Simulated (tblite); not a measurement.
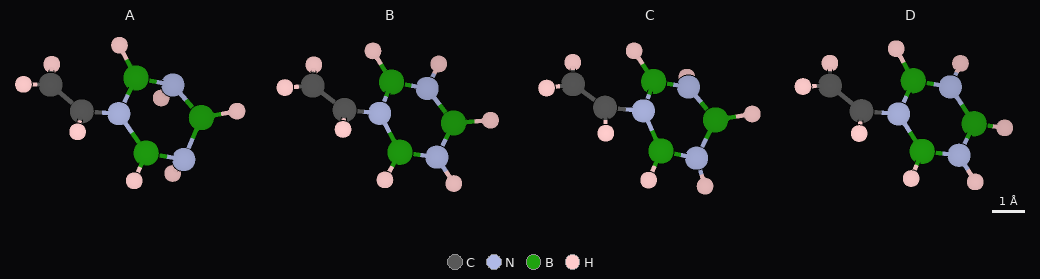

4 geometries from one relaxation of C$_{2}$H$_{8}$B$_{3}$N$_{3}$, in shuffled order. A ball-and-stick model, seen at a tilt.

Theory: GFN2-xTB geometry optimisation, gas phase (tblite 0.8.0). 

Order the frames from highest to lowest energy.

A, C, B, D. They are steps 0, 9, 17, 69, at +3.612 eV, +1.535 eV, +0.389 eV relative to the last. Over 69 geometry steps the energy falls by 3.612 eV. The largest move after the best rigid fit is that of an H atom, 1.37 Å. By element the largest moves are H 1.37 Å, B 0.47 Å, N 0.23 Å, C 0.09 Å. Near-neighbour distances that change, for instance: B–N 1.536 → 1.415 Å, B–N 1.552 → 1.431 Å, C–N 1.429 → 1.399 Å, H–N 1.037 → 1.008 Å. Bond angles that change, for instance: B–N–B 108.5° → 123.8°, B–N–B 109.6° → 123.4°, B–N–H 106.6° → 118.6°.

The GFN2-xTB geometry optimisation behind this (16 atoms in its input) took 0.31 s (wall time) on one thread of Arm Neoverse V2, with a peak memory of 0.18 GiB. The host was shared with other jobs.
